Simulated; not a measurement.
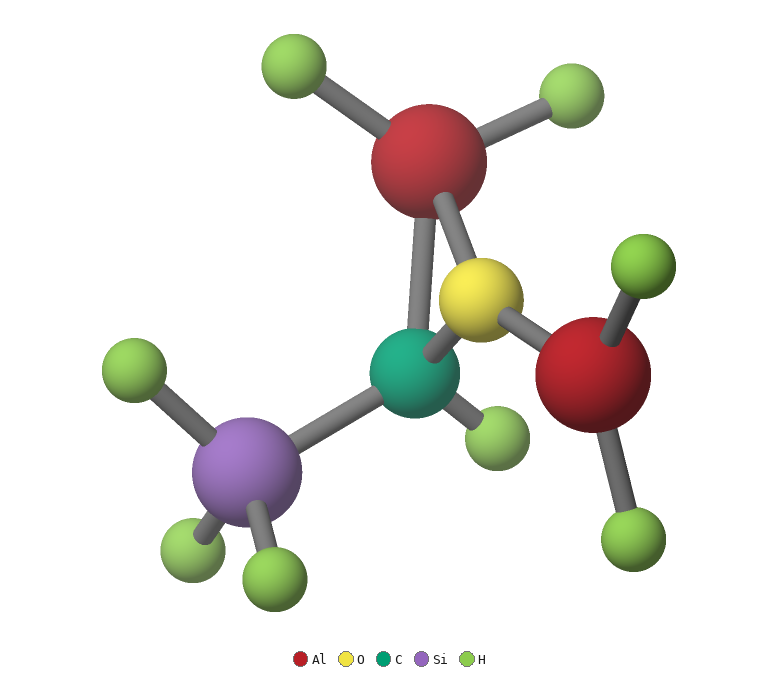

Rendered structure (ball-and-stick style). Every bond is drawn as one stick, whatever its order.

The geometry was computed by an optimisation with PBE0-D4/def2-TZVP. No frequency run is at hand to confirm it as a minimum.

Q: Count the atoms of each element.

A: CH8Al2OSi, 13 atoms: 1 carbon, 8 hydrogen, 2 aluminium, 1 oxygen and 1 silicon.

Q: Which point group does it belong to?

A: C1.

Q: Count the bonded pairs by element.

A: 4 Al–H, 3 Si–H, 2 Al–O, 1 C–Si, 1 C–O, 1 C–H, 1 C–Al. Sticks follow a distance rule.

Time and hardware: a run of the PBE0-D4/def2-TZVP relaxation behind this (13 atoms in its input) took 50 s on 4 threads of Arm Neoverse V2. The host was shared, so the time is rough. The program was a development build.
